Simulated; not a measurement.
# GeH₃O₃F₂: molecular dynamics (part 1 of 4)

System: GeH₃O₃F₂, multiplicity 2.
Method: UHF/def2-SVP.

It belongs to a series of runs on one base structure; here: dynamics from the highest image of the converged band. Figures and captions count atoms from 1; the log counts them from 0 in places.

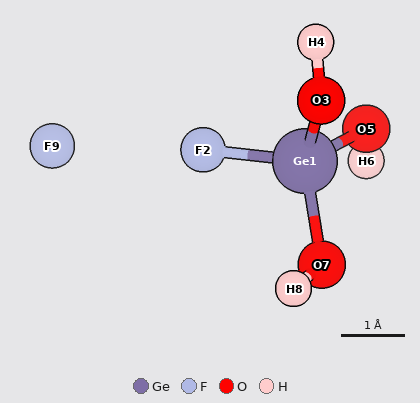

The structure as given in the input (ball-and-stick view, seen at a tilt; atoms are numbered from 1 in the order of the input). Sticks mark near contacts.

### Input
```yaml
crystal:
  periodic: [false, false, false]
  atoms:
    - { symbol: Ge, position_ang: [-0.109533, -0.229944, -0.142501] }
    - { symbol: F, position_ang: [0.070594, -0.136298, 1.559328] }
    - { symbol: O, position_ang: [1.418105, -0.666529, -0.809438] }
    - { symbol: H, position_ang: [2.139323, -0.062967, -0.71142] }
    - { symbol: O, position_ang: [-0.613499, 1.317255, -0.708915] }
    - { symbol: H, position_ang: [-1.47611, 1.622383, -0.470374] }
    - { symbol: O, position_ang: [-1.299984, -1.427567, -0.485081] }
    - { symbol: H, position_ang: [-1.111008, -2.326247, -0.259758] }
    - { symbol: F, position_ang: [-0.11049, 0.261412, 4.225061] }
magnetization:
  spin_polarized: true
  initial_magnetization: 1
basis:
  gaussian: { orbitals: def2-SVP }
hamiltonian:
  xc: hf
md:
  timestep: 0.5
  n_steps: 200
  ensemble: nve
  temperature: 100.0
  initial_velocities: maxwell_boltzmann
  seed: 7683
```

Hardware: 4 threads of Arm Neoverse V2, 24 GiB of memory available, shared host.

Run as:
```bash
dft run input.yaml --threads 4 --pin off --max-ram 5120MiB --backend cpu --events-out ev --progress --plain --runs-dir out
```

### Output
```
Engine: dft, aarch64-unknown-linux-gnu
Functional definition: HF
  exchange = exact_x
  correlation = 0
1194 factors; integrals over basis functions are off by at most 2.1e-4 eV
mean field evaluation 1: about -68012.3864 eV, gradient 4.3e1 eV
mean field evaluation 2: about -68012.3892 eV, gradient 4.3e1 eV
mean field evaluation 4: about -68027.8753 eV, gradient 1.8e1 eV
mean field evaluation 8: about -68029.1195 eV, gradient 2.0e-1 eV
mean field evaluation 16: about -68029.1198 eV, gradient 3.8e-2 eV
mean field evaluation 32: about -68029.1800 eV, gradient 8.1e-6 eV
mean field evaluation 64: about -68029.1146 eV, gradient 5.3e-2 eV
mean field evaluation 96: about -68029.1124 eV, gradient 4.4e-1 eV
mean field evaluation 128: about -68016.6335 eV, gradient 2.0e1 eV
mean field evaluation 160: about -68019.4397 eV, gradient 1.3e1 eV
mean field evaluation 192: about -68029.1246 eV, gradient 5.2e-2 eV
mean field -68029.18003009 eV, -2500.0262542714 hartree, gradient 8.1e-6 eV, S^2 0.752434; 3 other end points of the search recorded, 0 dependent functions left out
the calculation of the forces begins
reference -68029.18003009 eV, -2500.0262542714 hartree; 39, 38 occupied and 78, 79 virtual orbitals, 1194 factors
md step     0: t =     0.00 fs  T =   100.0 K  F+E_penalty+E_count = -68029.18003009 eV  E_kin = 0.090482 eV  conserved = -68029.08954809 eV  (345 SCF iters)
these checks for a lower state are left out or cut short: starts, cluster_reference, orbital_swaps, neighbouring_geometries, increment
1194 factors; integrals over basis functions are off by at most 2.1e-4 eV
mean field -68029.17694136 eV, -2500.0261407625 hartree, gradient 1.1e-7 eV, S^2 0.752434; 0 other end points of the search recorded, 0 dependent functions left out
the calculation of the forces begins
reference -68029.17694136 eV, -2500.0261407625 hartree; 39, 38 occupied and 78, 79 virtual orbitals, 1194 factors
md step     1: t =     0.50 fs  T =    96.7 K  F+E_penalty+E_count = -68029.17694136 eV  E_kin = 0.087491 eV  conserved = -68029.08945075 eV  (83 SCF iters)
[... from here on the SCF iterations and repeated set-up lines of each step are left out, up to the last step ...]
md step     2: t =     1.00 fs  T =    88.6 K  F+E_penalty+E_count = -68029.16935307 eV  E_kin = 0.080171 eV  conserved = -68029.08918252 eV  (83 SCF iters)
md step     3: t =     1.50 fs  T =    80.1 K  F+E_penalty+E_count = -68029.16139360 eV  E_kin = 0.072482 eV  conserved = -68029.08891184 eV  (83 SCF iters)
md step     4: t =     2.00 fs  T =    75.5 K  F+E_penalty+E_count = -68029.15717762 eV  E_kin = 0.068349 eV  conserved = -68029.08882873 eV  (83 SCF iters)
md step     5: t =     2.50 fs  T =    76.2 K  F+E_penalty+E_count = -68029.15796468 eV  E_kin = 0.068973 eV  conserved = -68029.08899124 eV  (83 SCF iters)
md step     6: t =     3.00 fs  T =    79.6 K  F+E_penalty+E_count = -68029.16129707 eV  E_kin = 0.072022 eV  conserved = -68029.08927526 eV  (83 SCF iters)
md step     7: t =     3.50 fs  T =    81.1 K  F+E_penalty+E_count = -68029.16284101 eV  E_kin = 0.073360 eV  conserved = -68029.08948149 eV  (82 SCF iters)
md step     8: t =     4.00 fs  T =    77.3 K  F+E_penalty+E_count = -68029.15938792 eV  E_kin = 0.069902 eV  conserved = -68029.08948625 eV  (83 SCF iters)
md step     9: t =     4.50 fs  T =    67.9 K  F+E_penalty+E_count = -68029.15078274 eV  E_kin = 0.061478 eV  conserved = -68029.08930463 eV  (83 SCF iters)
md step    10: t =     5.00 fs  T =    56.0 K  F+E_penalty+E_count = -68029.13976372 eV  E_kin = 0.050713 eV  conserved = -68029.08905042 eV  (83 SCF iters)
md step    11: t =     5.50 fs  T =    45.7 K  F+E_penalty+E_count = -68029.13024201 eV  E_kin = 0.041384 eV  conserved = -68029.08885779 eV  (84 SCF iters)
md step    12: t =     6.00 fs  T =    40.2 K  F+E_penalty+E_count = -68029.12520697 eV  E_kin = 0.036388 eV  conserved = -68029.08881861 eV  (84 SCF iters)
md step    13: t =     6.50 fs  T =    40.1 K  F+E_penalty+E_count = -68029.12526907 eV  E_kin = 0.036319 eV  conserved = -68029.08894976 eV  (84 SCF iters)
md step    14: t =     7.00 fs  T =    43.3 K  F+E_penalty+E_count = -68029.12839228 eV  E_kin = 0.039205 eV  conserved = -68029.08918731 eV  (83 SCF iters)
md step    15: t =     7.50 fs  T =    45.9 K  F+E_penalty+E_count = -68029.13091835 eV  E_kin = 0.041512 eV  conserved = -68029.08940590 eV  (83 SCF iters)
md step    16: t =     8.00 fs  T =    44.3 K  F+E_penalty+E_count = -68029.12953865 eV  E_kin = 0.040067 eV  conserved = -68029.08947155 eV  (83 SCF iters)
md step    17: t =     8.50 fs  T =    37.6 K  F+E_penalty+E_count = -68029.12335123 eV  E_kin = 0.034030 eV  conserved = -68029.08932112 eV  (83 SCF iters)
md step    18: t =     9.00 fs  T =    28.4 K  F+E_penalty+E_count = -68029.11476111 eV  E_kin = 0.025732 eV  conserved = -68029.08902890 eV  (83 SCF iters)
md step    19: t =     9.50 fs  T =    21.5 K  F+E_penalty+E_count = -68029.10827439 eV  E_kin = 0.019488 eV  conserved = -68029.08878672 eV  (84 SCF iters)
md step    20: t =    10.00 fs  T =    20.8 K  F+E_penalty+E_count = -68029.10758198 eV  E_kin = 0.018813 eV  conserved = -68029.08876917 eV  (90 SCF iters)
md step    21: t =    10.50 fs  T =    26.5 K  F+E_penalty+E_count = -68029.11295144 eV  E_kin = 0.023963 eV  conserved = -68029.08898866 eV  (83 SCF iters)
md step    22: t =    11.00 fs  T =    35.1 K  F+E_penalty+E_count = -68029.12104179 eV  E_kin = 0.031756 eV  conserved = -68029.08928530 eV  (83 SCF iters)
md step    23: t =    11.50 fs  T =    41.8 K  F+E_penalty+E_count = -68029.12728567 eV  E_kin = 0.037823 eV  conserved = -68029.08946270 eV  (83 SCF iters)
md step    24: t =    12.00 fs  T =    43.6 K  F+E_penalty+E_count = -68029.12887267 eV  E_kin = 0.039445 eV  conserved = -68029.08942808 eV  (83 SCF iters)
md step    25: t =    12.50 fs  T =    40.9 K  F+E_penalty+E_count = -68029.12623023 eV  E_kin = 0.037004 eV  conserved = -68029.08922663 eV  (83 SCF iters)
md step    26: t =    13.00 fs  T =    36.9 K  F+E_penalty+E_count = -68029.12240109 eV  E_kin = 0.033417 eV  conserved = -68029.08898431 eV  (83 SCF iters)
md step    27: t =    13.50 fs  T =    35.7 K  F+E_penalty+E_count = -68029.12111851 eV  E_kin = 0.032289 eV  conserved = -68029.08882960 eV  (89 SCF iters)
md step    28: t =    14.00 fs  T =    39.7 K  F+E_penalty+E_count = -68029.12478578 eV  E_kin = 0.035947 eV  conserved = -68029.08883841 eV  (89 SCF iters)
md step    29: t =    14.50 fs  T =    48.9 K  F+E_penalty+E_count = -68029.13326411 eV  E_kin = 0.044255 eV  conserved = -68029.08900886 eV  (90 SCF iters)
md step    30: t =    15.00 fs  T =    60.4 K  F+E_penalty+E_count = -68029.14390130 eV  E_kin = 0.054640 eV  conserved = -68029.08926124 eV  (83 SCF iters)
md step    31: t =    15.50 fs  T =    70.0 K  F+E_penalty+E_count = -68029.15279945 eV  E_kin = 0.063335 eV  conserved = -68029.08946451 eV  (83 SCF iters)
md step    32: t =    16.00 fs  T =    74.5 K  F+E_penalty+E_count = -68029.15686622 eV  E_kin = 0.067371 eV  conserved = -68029.08949528 eV  (83 SCF iters)
md step    33: t =    16.50 fs  T =    73.4 K  F+E_penalty+E_count = -68029.15569430 eV  E_kin = 0.066377 eV  conserved = -68029.08931777 eV  (83 SCF iters)
md step    34: t =    17.00 fs  T =    69.6 K  F+E_penalty+E_count = -68029.15204628 eV  E_kin = 0.063012 eV  conserved = -68029.08903447 eV  (83 SCF iters)
md step    35: t =    17.50 fs  T =    67.9 K  F+E_penalty+E_count = -68029.15024215 eV  E_kin = 0.061401 eV  conserved = -68029.08884066 eV  (83 SCF iters)
md step    36: t =    18.00 fs  T =    71.1 K  F+E_penalty+E_count = -68029.15321449 eV  E_kin = 0.064334 eV  conserved = -68029.08888023 eV  (77 SCF iters)
md step    37: t =    18.50 fs  T =    78.7 K  F+E_penalty+E_count = -68029.16036809 eV  E_kin = 0.071243 eV  conserved = -68029.08912504 eV  (83 SCF iters)
md step    38: t =    19.00 fs  T =    86.9 K  F+E_penalty+E_count = -68029.16799275 eV  E_kin = 0.078591 eV  conserved = -68029.08940130 eV  (77 SCF iters)
md step    39: t =    19.50 fs  T =    91.0 K  F+E_penalty+E_count = -68029.17185552 eV  E_kin = 0.082324 eV  conserved = -68029.08953198 eV  (83 SCF iters)
md step    40: t =    20.00 fs  T =    88.9 K  F+E_penalty+E_count = -68029.16989343 eV  E_kin = 0.080438 eV  conserved = -68029.08945548 eV  (83 SCF iters)
md step    41: t =    20.50 fs  T =    81.8 K  F+E_penalty+E_count = -68029.16321856 eV  E_kin = 0.073982 eV  conserved = -68029.08923619 eV  (84 SCF iters)
md step    42: t =    21.00 fs  T =    73.1 K  F+E_penalty+E_count = -68029.15518612 eV  E_kin = 0.066185 eV  conserved = -68029.08900139 eV  (84 SCF iters)
md step    43: t =    21.50 fs  T =    66.9 K  F+E_penalty+E_count = -68029.14943571 eV  E_kin = 0.060567 eV  conserved = -68029.08886895 eV  (89 SCF iters)
md step    44: t =    22.00 fs  T =    65.4 K  F+E_penalty+E_count = -68029.14803240 eV  E_kin = 0.059132 eV  conserved = -68029.08890022 eV  (96 SCF iters)
md step    45: t =    22.50 fs  T =    67.9 K  F+E_penalty+E_count = -68029.15048960 eV  E_kin = 0.061409 eV  conserved = -68029.08908011 eV  (96 SCF iters)
md step    46: t =    23.00 fs  T =    71.5 K  F+E_penalty+E_count = -68029.15401420 eV  E_kin = 0.064693 eV  conserved = -68029.08932078 eV  (83 SCF iters)
md step    47: t =    23.50 fs  T =    72.3 K  F+E_penalty+E_count = -68029.15490685 eV  E_kin = 0.065415 eV  conserved = -68029.08949137 eV  (84 SCF iters)
md step    48: t =    24.00 fs  T =    67.6 K  F+E_penalty+E_count = -68029.15060833 eV  E_kin = 0.061129 eV  conserved = -68029.08947886 eV  (83 SCF iters)
md step    49: t =    24.50 fs  T =    57.6 K  F+E_penalty+E_count = -68029.14141041 eV  E_kin = 0.052145 eV  conserved = -68029.08926529 eV  (83 SCF iters)
md step    50: t =    25.00 fs  T =    46.1 K  F+E_penalty+E_count = -68029.13066138 eV  E_kin = 0.041693 eV  conserved = -68029.08896859 eV  (83 SCF iters)
md step    51: t =    25.50 fs  T =    37.7 K  F+E_penalty+E_count = -68029.12292004 eV  E_kin = 0.034136 eV  conserved = -68029.08878398 eV  (90 SCF iters)
md step    52: t =    26.00 fs  T =    35.5 K  F+E_penalty+E_count = -68029.12100326 eV  E_kin = 0.032164 eV  conserved = -68029.08883940 eV  (96 SCF iters)
md step    53: t =    26.50 fs  T =    38.7 K  F+E_penalty+E_count = -68029.12407571 eV  E_kin = 0.034987 eV  conserved = -68029.08908861 eV  (96 SCF iters)
md step    54: t =    27.00 fs  T =    43.1 K  F+E_penalty+E_count = -68029.12833290 eV  E_kin = 0.038981 eV  conserved = -68029.08935233 eV  (84 SCF iters)
md step    55: t =    27.50 fs  T =    44.5 K  F+E_penalty+E_count = -68029.12968677 eV  E_kin = 0.040224 eV  conserved = -68029.08946235 eV  (84 SCF iters)
md step    56: t =    28.00 fs  T =    40.9 K  F+E_penalty+E_count = -68029.12634627 eV  E_kin = 0.036977 eV  conserved = -68029.08936930 eV  (84 SCF iters)
md step    57: t =    28.50 fs  T =    33.7 K  F+E_penalty+E_count = -68029.11964388 eV  E_kin = 0.030499 eV  conserved = -68029.08914517 eV  (84 SCF iters)
md step    58: t =    29.00 fs  T =    26.6 K  F+E_penalty+E_count = -68029.11298707 eV  E_kin = 0.024069 eV  conserved = -68029.08891785 eV  (85 SCF iters)
md step    59: t =    29.50 fs  T =    23.3 K  F+E_penalty+E_count = -68029.10988478 eV  E_kin = 0.021084 eV  conserved = -68029.08880120 eV  (96 SCF iters)
md step    60: t =    30.00 fs  T =    25.7 K  F+E_penalty+E_count = -68029.11214872 eV  E_kin = 0.023298 eV  conserved = -68029.08885038 eV  (90 SCF iters)
md step    61: t =    30.50 fs  T =    33.1 K  F+E_penalty+E_count = -68029.11901224 eV  E_kin = 0.029968 eV  conserved = -68029.08904401 eV  (84 SCF iters)
md step    62: t =    31.00 fs  T =    42.2 K  F+E_penalty+E_count = -68029.12747332 eV  E_kin = 0.038184 eV  conserved = -68029.08928962 eV  (84 SCF iters)
md step    63: t =    31.50 fs  T =    49.0 K  F+E_penalty+E_count = -68029.13376272 eV  E_kin = 0.044307 eV  conserved = -68029.08945573 eV  (90 SCF iters)
md step    64: t =    32.00 fs  T =    50.8 K  F+E_penalty+E_count = -68029.13539101 eV  E_kin = 0.045956 eV  conserved = -68029.08943506 eV  (90 SCF iters)
md step    65: t =    32.50 fs  T =    48.1 K  F+E_penalty+E_count = -68029.13276220 eV  E_kin = 0.043541 eV  conserved = -68029.08922124 eV  (90 SCF iters)
md step    66: t =    33.00 fs  T =    44.5 K  F+E_penalty+E_count = -68029.12919931 eV  E_kin = 0.040256 eV  conserved = -68029.08894339 eV  (90 SCF iters)
md step    67: t =    33.50 fs  T =    44.4 K  F+E_penalty+E_count = -68029.12893797 eV  E_kin = 0.040141 eV  conserved = -68029.08879712 eV  (84 SCF iters)
md step    68: t =    34.00 fs  T =    50.1 K  F+E_penalty+E_count = -68029.13418535 eV  E_kin = 0.045290 eV  conserved = -68029.08889527 eV  (84 SCF iters)
md step    69: t =    34.50 fs  T =    60.0 K  F+E_penalty+E_count = -68029.14344987 eV  E_kin = 0.054279 eV  conserved = -68029.08917041 eV  (85 SCF iters)
md step    70: t =    35.00 fs  T =    69.8 K  F+E_penalty+E_count = -68029.15254417 eV  E_kin = 0.063111 eV  conserved = -68029.08943276 eV  (85 SCF iters)
md step    71: t =    35.50 fs  T =    75.1 K  F+E_penalty+E_count = -68029.15742828 eV  E_kin = 0.067907 eV  conserved = -68029.08952110 eV  (84 SCF iters)
md step    72: t =    36.00 fs  T =    74.4 K  F+E_penalty+E_count = -68029.15668213 eV  E_kin = 0.067279 eV  conserved = -68029.08940312 eV  (84 SCF iters)
md step    73: t =    36.50 fs  T =    69.5 K  F+E_penalty+E_count = -68029.15206450 eV  E_kin = 0.062898 eV  conserved = -68029.08916615 eV  (84 SCF iters)
md step    74: t =    37.00 fs  T =    64.4 K  F+E_penalty+E_count = -68029.14721535 eV  E_kin = 0.058270 eV  conserved = -68029.08894521 eV  (84 SCF iters)
md step    75: t =    37.50 fs  T =    62.7 K  F+E_penalty+E_count = -68029.14556303 eV  E_kin = 0.056711 eV  conserved = -68029.08885192 eV  (78 SCF iters)
md step    76: t =    38.00 fs  T =    65.9 K  F+E_penalty+E_count = -68029.14855914 eV  E_kin = 0.059627 eV  conserved = -68029.08893176 eV  (84 SCF iters)
md step    77: t =    38.50 fs  T =    72.7 K  F+E_penalty+E_count = -68029.15495514 eV  E_kin = 0.065806 eV  conserved = -68029.08914887 eV  (90 SCF iters)
md step    78: t =    39.00 fs  T =    79.6 K  F+E_penalty+E_count = -68029.16137942 eV  E_kin = 0.071983 eV  conserved = -68029.08939609 eV  (331 SCF iters)
md step    79: t =    39.50 fs  T =    82.3 K  F+E_penalty+E_count = -68029.16403909 eV  E_kin = 0.074505 eV  conserved = -68029.08953412 eV  (91 SCF iters)
md step    80: t =    40.00 fs  T =    78.9 K  F+E_penalty+E_count = -68029.16088309 eV  E_kin = 0.071420 eV  conserved = -68029.08946353 eV  (90 SCF iters)
md step    81: t =    40.50 fs  T =    70.6 K  F+E_penalty+E_count = -68029.15308361 eV  E_kin = 0.063880 eV  conserved = -68029.08920403 eV  (90 SCF iters)
md step    82: t =    41.00 fs  T =    61.6 K  F+E_penalty+E_count = -68029.14466028 eV  E_kin = 0.055746 eV  conserved = -68029.08891439 eV  (84 SCF iters)
md step    83: t =    41.50 fs  T =    56.6 K  F+E_penalty+E_count = -68029.14003313 eV  E_kin = 0.051237 eV  conserved = -68029.08879646 eV  (91 SCF iters)
md step    84: t =    42.00 fs  T =    57.5 K  F+E_penalty+E_count = -68029.14099374 eV  E_kin = 0.052059 eV  conserved = -68029.08893428 eV  (91 SCF iters)
md step    85: t =    42.50 fs  T =    62.1 K  F+E_penalty+E_count = -68029.14545516 eV  E_kin = 0.056234 eV  conserved = -68029.08922096 eV  (84 SCF iters)
md step    86: t =    43.00 fs  T =    65.8 K  F+E_penalty+E_count = -68029.14903481 eV  E_kin = 0.059582 eV  conserved = -68029.08945248 eV  (84 SCF iters)
md step    87: t =    43.50 fs  T =    64.8 K  F+E_penalty+E_count = -68029.14812211 eV  E_kin = 0.058635 eV  conserved = -68029.08948679 eV  (84 SCF iters)
md step    88: t =    44.00 fs  T =    58.3 K  F+E_penalty+E_count = -68029.14208323 eV  E_kin = 0.052760 eV  conserved = -68029.08932327 eV  (90 SCF iters)
md step    89: t =    44.50 fs  T =    48.9 K  F+E_penalty+E_count = -68029.13334911 eV  E_kin = 0.044279 eV  conserved = -68029.08907048 eV  (84 SCF iters)
md step    90: t =    45.00 fs  T =    40.8 K  F+E_penalty+E_count = -68029.12578781 eV  E_kin = 0.036922 eV  conserved = -68029.08886613 eV  (91 SCF iters)
md step    91: t =    45.50 fs  T =    37.3 K  F+E_penalty+E_count = -68029.12256090 eV  E_kin = 0.033751 eV  conserved = -68029.08880985 eV  (91 SCF iters)
md step    92: t =    46.00 fs  T =    39.4 K  F+E_penalty+E_count = -68029.12454268 eV  E_kin = 0.035615 eV  conserved = -68029.08892728 eV  (91 SCF iters)
md step    93: t =    46.50 fs  T =    45.0 K  F+E_penalty+E_count = -68029.12991117 eV  E_kin = 0.040750 eV  conserved = -68029.08916144 eV  (91 SCF iters)
md step    94: t =    47.00 fs  T =    50.5 K  F+E_penalty+E_count = -68029.13505623 eV  E_kin = 0.045665 eV  conserved = -68029.08939104 eV  (84 SCF iters)
md step    95: t =    47.50 fs  T =    52.0 K  F+E_penalty+E_count = -68029.13649480 eV  E_kin = 0.047016 eV  conserved = -68029.08947902 eV  (84 SCF iters)
md step    96: t =    48.00 fs  T =    48.2 K  F+E_penalty+E_count = -68029.13297526 eV  E_kin = 0.043623 eV  conserved = -68029.08935202 eV  (84 SCF iters)
md step    97: t =    48.50 fs  T =    41.4 K  F+E_penalty+E_count = -68029.12653762 eV  E_kin = 0.037466 eV  conserved = -68029.08907113 eV  (85 SCF iters)
md step    98: t =    49.00 fs  T =    36.1 K  F+E_penalty+E_count = -68029.12151285 eV  E_kin = 0.032692 eV  conserved = -68029.08882072 eV  (91 SCF iters)
md step    99: t =    49.50 fs  T =    36.4 K  F+E_penalty+E_count = -68029.12171166 eV  E_kin = 0.032929 eV  conserved = -68029.08878312 eV  (91 SCF iters)
md step   100: t =    50.00 fs  T =    42.8 K  F+E_penalty+E_count = -68029.12770285 eV  E_kin = 0.038715 eV  conserved = -68029.08898805 eV  (91 SCF iters)
md step   101: t =    50.50 fs  T =    52.0 K  F+E_penalty+E_count = -68029.13637406 eV  E_kin = 0.047087 eV  conserved = -68029.08928724 eV  (90 SCF iters)
md step   102: t =    51.00 fs  T =    59.3 K  F+E_penalty+E_count = -68029.14313685 eV  E_kin = 0.053655 eV  conserved = -68029.08948175 eV  (91 SCF iters)
md step   103: t =    51.50 fs  T =    61.3 K  F+E_penalty+E_count = -68029.14494107 eV  E_kin = 0.055474 eV  conserved = -68029.08946668 eV  (92 SCF iters)
md step   104: t =    52.00 fs  T =    58.2 K  F+E_penalty+E_count = -68029.14193101 eV  E_kin = 0.052655 eV  conserved = -68029.08927612 eV  (92 SCF iters)
md step   105: t =    52.50 fs  T =    53.0 K  F+E_penalty+E_count = -68029.13699307 eV  E_kin = 0.047962 eV  conserved = -68029.08903131 eV  (91 SCF iters)
md step   106: t =    53.00 fs  T =    49.8 K  F+E_penalty+E_count = -68029.13390805 eV  E_kin = 0.045046 eV  conserved = -68029.08886242 eV  (92 SCF iters)
```

Timing: the run behind this (9 atoms in its input) took 8.8 min (wall time) on 4 threads of Arm Neoverse V2. The machine was shared, so the time is rough. The program was a development build.
